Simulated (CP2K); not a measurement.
**GePH4BrO (SMILES [OH][GeH]([PH2])[Br]): IPEA1-xTB**

What is the energy difference between two shapes of GePH4BrO at IPEA1-xTB? 

Program for the calculation: CP2K 2026.2.

5 further runs of the same task are left out: 3 that didn't finish, 2 set aside as unsound or not needed.

## (1) The molecule

GePH4BrO: 8 atoms, total charge 0, spin state singlet. SMILES: `[OH][GeH]([PH2])[Br]`. The shape comes from a force field and isn't a relaxed structure. This is one conformer, not always the lowest.

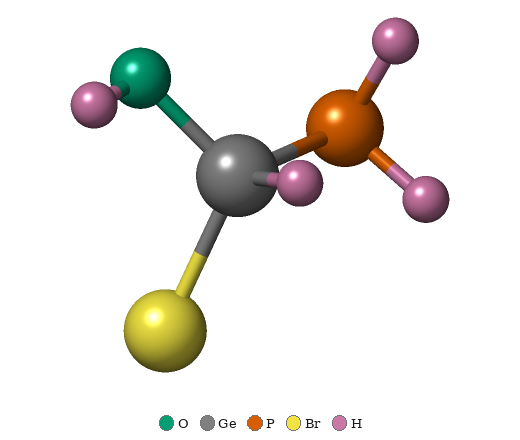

The structure, seen from a chosen angle (oxygen teal, germanium grey, phosphorus orange, bromine yellow, hydrogen pink).

## (2) Energy and forces at IPEA1-xTB

Contents of run.inp:

```
&FORCE_EVAL
  METHOD QUICKSTEP
  &DFT
    &QS
      METHOD XTB
      EPS_DEFAULT 1.0E-10
      &XTB
        GFN_TYPE TBLITE
        &TBLITE
          METHOD IPEA1
        &END TBLITE
        CHECK_ATOMIC_CHARGES F
      &END XTB
    &END QS
    &POISSON
      PERIODIC NONE
      POISSON_SOLVER ANALYTIC
    &END POISSON
    &SCF
      SCF_GUESS ATOMIC
      EPS_SCF 1.0E-06
      MAX_SCF 150
      ADDED_MOS 4
      &DIAGONALIZATION
        ALGORITHM STANDARD
      &END DIAGONALIZATION
      &MIXING
        METHOD DIRECT_P_MIXING
        ALPHA 0.4
      &END MIXING
      &SMEAR ON
        METHOD FERMI_DIRAC
        ELECTRONIC_TEMPERATURE [K] 300
      &END SMEAR
    &END SCF
    &PRINT
      &MOMENTS
        PERIODIC F
        REFERENCE COM
        MAX_MOMENT 1
      &END MOMENTS
      &MO ON
        ENERGIES T
        OCCUPATION_NUMBERS T
        NDIGITS 6
        &EACH
          QS_SCF 0
        &END EACH
        ADD_LAST NUMERIC
      &END MO
      &HIRSHFELD OFF
      &END HIRSHFELD
    &END PRINT
  &END DFT
  &SUBSYS
    &CELL
      ABC 12.5 12.3 10.5
      PERIODIC NONE
    &END CELL
    &COORD
      O      6.596450     7.575600     3.990850
      Ge     5.980450     6.318500     5.070850
      P      7.468350     4.614600     5.054150
      Br     3.996650     5.538200     4.334650
      H      5.865650     8.323800     4.046750
      H      5.841650     6.895900     6.509150
      H      8.503350     5.354400     5.854350
      H      6.946550     3.976200     6.214950
    &END COORD
  &END SUBSYS
  &PRINT
    &FORCES ON
    &END FORCES
  &END PRINT
&END FORCE_EVAL

&GLOBAL
  PROJECT run
  RUN_TYPE ENERGY_FORCE
  PRINT_LEVEL MEDIUM
&END GLOBAL
```

Started as:

```sh
$ OMP_NUM_THREADS=1 cp2k.psmp -i run.inp > run.out 2>&1
```

Standard output:

```text
CP2K| version string:                                       CP2K version 2026.2
[...]
 GLOBAL| Method name                                                        CP2K
[...]
 GLOBAL| Run type                                                   ENERGY_FORCE
[...]
                             - Atoms:                                          8
[...]
                             - Spherical basis functions:                     40
[...]
 Number of electrons:                                                         26
[...]
  *** SCF run converged in    20 steps ***
[...]
  Fermi energy:                                                -0.30340170717200
[...]
 TB_DIPOLE| Moment [Debye]         -0.02781513      -0.75339952       0.99572230
 TB_DIPOLE| Derivative [a.u.]       0.00000000       0.00000000       0.00000000
[...]
 ENERGY| Total FORCE_EVAL ( QS ) energy [hartree]            -15.741861784806833
 FORCES| Atomic forces [hartree/bohr]
 FORCES|   Atom     x               y               z               |f|
 FORCES|      1 -5.84063224E-02  4.20199748E-02  8.93986204E-03   7.25044682E-02
 FORCES|      2  3.55855206E-02  1.39227237E-02  3.31743554E-02   5.06034521E-02
 FORCES|      3  1.96335407E-02  1.57339600E-02  3.66342100E-02   4.44420832E-02
 FORCES|      4 -2.17733591E-02 -6.26736029E-03 -7.48482609E-03   2.38617182E-02
 FORCES|      5  5.16948742E-02 -4.37727132E-02 -9.53222746E-03   6.84052176E-02
 FORCES|      6 -4.52168827E-03 -8.83070395E-03 -2.19664852E-02   2.41029764E-02
 FORCES|      7 -2.82517008E-02 -2.01365779E-02 -2.34322896E-02   4.18654101E-02
 FORCES|      8  6.03913511E-03  7.33069686E-03 -1.63325991E-02   1.88934926E-02
 FORCES| Sum     1.84748050E-16  2.94902991E-17  1.38777878E-17
 FORCES| Total atomic force                                       1.87600940E-16
[...]
```

Wall time 0.3 s (1 thread of Arm Neoverse V1, shared host).

## (3) The distorted shape, same level

Contents of run.inp:

```
&GLOBAL
    PROJECT_NAME run
    RUN_TYPE ENERGY_FORCE
    PRINT_LEVEL MEDIUM
&END GLOBAL

&FORCE_EVAL
    METHOD QUICKSTEP
    &DFT
        &QS
            METHOD XTB
            EPS_DEFAULT 1.0E-10
            &XTB
                GFN_TYPE TBLITE
                &TBLITE
                    METHOD IPEA1
                &END TBLITE
                CHECK_ATOMIC_CHARGES F
            &END XTB
        &END QS
        &POISSON
            PERIODIC NONE
            POISSON_SOLVER ANALYTIC
        &END POISSON
        # self-consistent field
        &SCF
            SCF_GUESS ATOMIC
            EPS_SCF 1.0E-06
            MAX_SCF 150
            ADDED_MOS 4
            &DIAGONALIZATION
                ALGORITHM STANDARD
            &END DIAGONALIZATION
            &MIXING
                METHOD DIRECT_P_MIXING
                ALPHA 0.4
            &END MIXING
            &SMEAR ON
                METHOD FERMI_DIRAC
                ELECTRONIC_TEMPERATURE [K] 300
            &END SMEAR
        &END SCF
        # extra output
        &PRINT
            &MOMENTS
                PERIODIC F
                REFERENCE COM
                MAX_MOMENT 1
            &END MOMENTS
            &MO ON
                ENERGIES T
                OCCUPATION_NUMBERS T
                NDIGITS 6
                &EACH
                    QS_SCF 0
                &END EACH
                ADD_LAST NUMERIC
            &END MO
            &HIRSHFELD OFF
            &END HIRSHFELD
        &END PRINT
    &END DFT
    # structure
    &SUBSYS
        # box in angstrom
        &CELL
            ABC 12.6 12.4 10.6
            PERIODIC NONE
        &END CELL
        &COORD
            O      6.890861     7.501528     4.023981
            Ge     6.139813     6.399360     5.220860
            P      7.568915     4.647788     5.025352
            Br     4.019106     5.550724     4.386822
            H      6.002069     8.418826     4.010115
            H      6.073882     7.043668     6.589884
            H      8.580894     5.458112     5.997222
            H      7.004658     3.981174     6.323876
        &END COORD
    &END SUBSYS
    # extra output
    &PRINT
        &FORCES ON
        &END FORCES
    &END PRINT
&END FORCE_EVAL
```

Started as:

```sh
$ OMP_NUM_THREADS=1 cp2k.psmp -i run.inp > run.out 2>&1
```

Standard output:

```text
CP2K| version string:                                       CP2K version 2026.2
[...]
 GLOBAL| Method name                                                        CP2K
[...]
 GLOBAL| Run type                                                   ENERGY_FORCE
[...]
                             - Atoms:                                          8
[...]
                             - Spherical basis functions:                     40
[...]
 Number of electrons:                                                         26
[...]
  *** SCF run converged in    21 steps ***
[...]
  Fermi energy:                                                -0.31341320285290
[...]
 TB_DIPOLE| Moment [Debye]          0.23984727      -0.34277462       1.00922781
 TB_DIPOLE| Derivative [a.u.]       0.00000000       0.00000000       0.00000000
[...]
 ENERGY| Total FORCE_EVAL ( QS ) energy [hartree]            -15.662214959891053
 FORCES| Atomic forces [hartree/bohr]
 FORCES|   Atom     x               y               z               |f|
 FORCES|      1 -1.21481398E-01  9.80131345E-02  1.00690342E-02   1.56415121E-01
 FORCES|      2  7.71427911E-04 -1.17345851E-02 -1.28665809E-02   1.74311357E-02
 FORCES|      3  1.10894448E-02  1.51215357E-02  9.00946146E-02   9.20254106E-02
 FORCES|      4  2.88396025E-02  1.67691006E-02  1.40042622E-02   3.61807238E-02
 FORCES|      5  1.05147718E-01 -9.89641376E-02 -3.46063278E-03   1.44436558E-01
 FORCES|      6 -8.65647157E-03 -7.28014968E-03 -1.35393208E-02   1.76422302E-02
 FORCES|      7 -3.39159298E-02 -2.95555719E-02 -3.88966391E-02   5.94707546E-02
 FORCES|      8  1.82056053E-02  1.76306735E-02 -4.54047375E-02   5.19987971E-02
 FORCES| Sum     1.45716772E-16 -5.20417043E-17  1.94289029E-16
 FORCES| Total atomic force                                       2.48374603E-16
[...]
```

Run time: 0.3 s. Hardware: 1 thread of Arm Neoverse V1, shared host.

## (4) Outcome

At IPEA1-xTB:

| quantity | value |
| --- | --- |
| first shape: total energy | -15.74186 Eh |
| first shape: dipole moment (from atomic charges alone) | 1.25 D |
| first shape: HOMO energy | -11.99 eV |
| first shape: LUMO energy | -7.36 eV |
| first shape: HOMO–LUMO gap | 4.63 eV |
| first shape: largest force on an atom | 3.728 eV/Å |
| distorted shape: total energy | -15.66221 Eh |
| distorted shape: dipole moment (from atomic charges alone) | 1.09 D |
| distorted shape: HOMO energy | -11.98 eV |
| distorted shape: LUMO energy | -7.63 eV |
| distorted shape: HOMO–LUMO gap | 4.34 eV |
| distorted shape: largest force on an atom | 8.043 eV/Å |
| energy change with the atoms displaced | 2.167 eV |

In words: With the atoms displaced the energy rises by 2.17 eV (50 kcal/mol). The first shape isn't relaxed at this level, so the change isn't measured from a minimum. The largest force (first shape) is 3.73 eV/Å: the shape isn't a stationary point for this species at this level. The dipole (first shape) comes from point charges on the atoms alone, without atomic dipoles, so it is partial. The dipole (distorted shape) comes from point charges on the atoms alone, without atomic dipoles, so it is partial.
